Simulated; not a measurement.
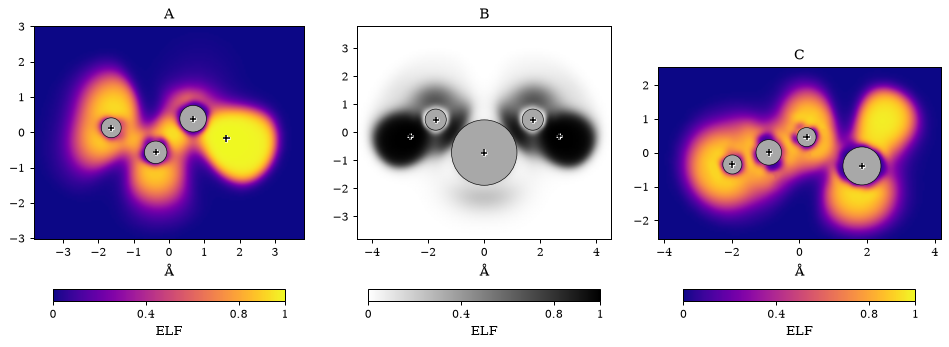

The electron localisation function of 3 systems, each on a plane through atoms (crosses mark nuclei in the plane; grey discs cover the cores).

These are results of isolated molecule in a Gaussian basis; Kohn-Sham density functional theory, functional PBE0, not measurements.

System 1: CHO$_{2}$S (charge +1), the plane of atoms C1, O2 and S4. Geometry: B3LYP-D3(BJ)/def2-SVP.

```xyz
5

C     0.2733    1.6822   -0.0449
O     0.3291    0.4843    0.0567
O     0.2916    2.8110   -0.1573
S    -1.0046   -0.7581    0.3429
H    -0.0522   -1.6281    0.7764
```

System 2: C$_{2}$H$_{6}$S$_{2}$W (SMILES [CH3][W]([CH3])(=[S])=[S]), the plane of atoms C1, W5 and C2. Geometry: r2SCAN-D4/def2-SVP; core potentials replace the inner electrons of W.

```yaml
atoms:
  - { symbol: C, position_ang: [-0.3481, 1.7295, -0.2355] }
  - { symbol: C, position_ang: [-0.3344, -1.7318, -0.2389] }
  - { symbol: S, position_ang: [0.5955, 0.0001, 2.5721] }
  - { symbol: S, position_ang: [2.6183, 0.0104, -0.3382] }
  - { symbol: W, position_ang: [0.6228, 0.0020, 0.4330] }
  - { symbol: H, position_ang: [0.1357, 2.6586, 0.1089] }
  - { symbol: H, position_ang: [-1.3873, 1.7184, 0.1431] }
  - { symbol: H, position_ang: [-0.3502, 1.7283, -1.3414] }
  - { symbol: H, position_ang: [-0.3425, -1.7234, -1.3449] }
  - { symbol: H, position_ang: [-1.3715, -1.7346, 0.1453] }
  - { symbol: H, position_ang: [0.1617, -2.6576, 0.0965] }
```

System 3: CH$_{4}$FNO (SMILES ONCF), the plane of atoms N3, C1 and H8. Geometry: B3LYP/6-31G*.

```yaml
atoms:
  - { symbol: C, position_ang: [-0.9995, -0.4784, -1.4663] }
  - { symbol: F, position_ang: [-0.0954, -0.5657, -0.4094] }
  - { symbol: N, position_ang: [-0.3845, -0.3659, -2.7464] }
  - { symbol: O, position_ang: [0.3630, -1.5661, -3.0172] }
  - { symbol: H, position_ang: [-0.0134, -1.8569, -3.8635] }
  - { symbol: H, position_ang: [0.3241, 0.3684, -2.7138] }
  - { symbol: H, position_ang: [-1.6240, -1.3752, -1.4556] }
  - { symbol: H, position_ang: [-1.6063, 0.4226, -1.3151] }
```

### Match each panel to its system.

Panel A is system 3, CH$_{4}$FNO: the plane holds C, N, O and H. C–N (1.42 Å): the ELF peaks at about 0.95 between the atoms: a shared electron pair. Panel B is system 2, C$_{2}$H$_{6}$S$_{2}$W: the plane holds C, W and H. C–W (2.09 Å): the ELF peaks at about 0.90 in the valence shell of C, 0.7 Å from its nucleus, and is about 0.55 at the midpoint. Panel C is system 1, CHO$_{2}$S: the plane holds C, O and S. C–O (1.13 Å): the ELF peaks at about 0.85 between the atoms; a short, multiple covalent bond.

Cost: 3 timed runs behind this (inputs of 5 to 11 atoms) took 11 to 15 s of wall time each, on 1 to 2 threads of Intel Xeon at 2.5 GHz (Skylake/Cascade Lake). Launch command of the longest: `dft run input.yaml --threads 2 --pin off --max-ram 4350MiB --events-out events.jsonl --progress --plain --runs-dir runs`. The hosts were shared, and the program was a development build.
